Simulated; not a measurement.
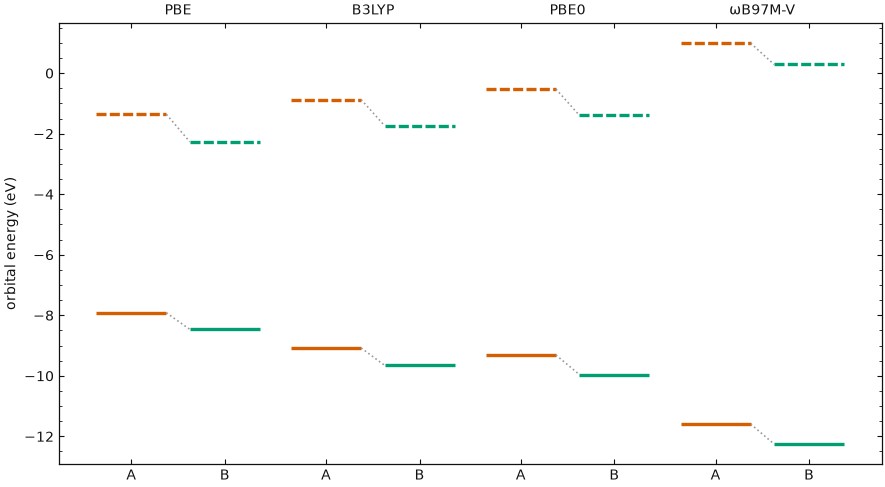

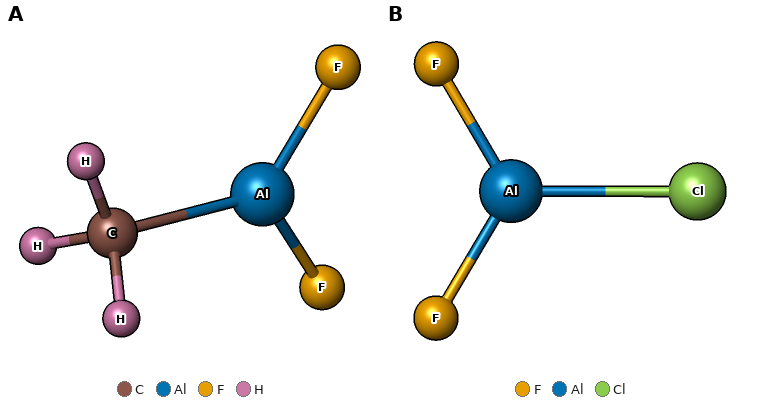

One change: A, CH₃AlF₂ (SMILES [CH3][Al]([F])[F]), becomes B, AlClF₂ (SMILES [F][Al]([F])[Cl]). CH₃ on Al is replaced by Cl. HOMO (solid) and LUMO (dashed) computed in def2-TZVPP at PBE0-D4/def2-TZVP geometries, both minima by their frequencies, gas phase. Empty levels above zero depend strongly on the basis.

Q: What does the change do to HOMO and LUMO?

A: PBE: the HOMO falls by 0.55 eV, the LUMO falls by 0.90 eV, and the separation goes from 6.56 to 6.20 eV. B3LYP: the HOMO falls by 0.57 eV, the LUMO falls by 0.86 eV, and the separation goes from 8.21 to 7.92 eV. PBE0: the HOMO falls by 0.65 eV, the LUMO falls by 0.86 eV, and the separation goes from 8.79 to 8.57 eV. ωB97M-V: the HOMO falls by 0.66 eV, the LUMO falls by 0.70 eV, and the separation goes from 12.58 to 12.54 eV.

Q: Do the functionals agree on the effect?

A: They agree on the direction for both levels; the HOMO shift lies between −0.66 and −0.55 eV and the LUMO shift between −0.90 and −0.70 eV, while the separations themselves differ by up to 6.3 eV between functionals.
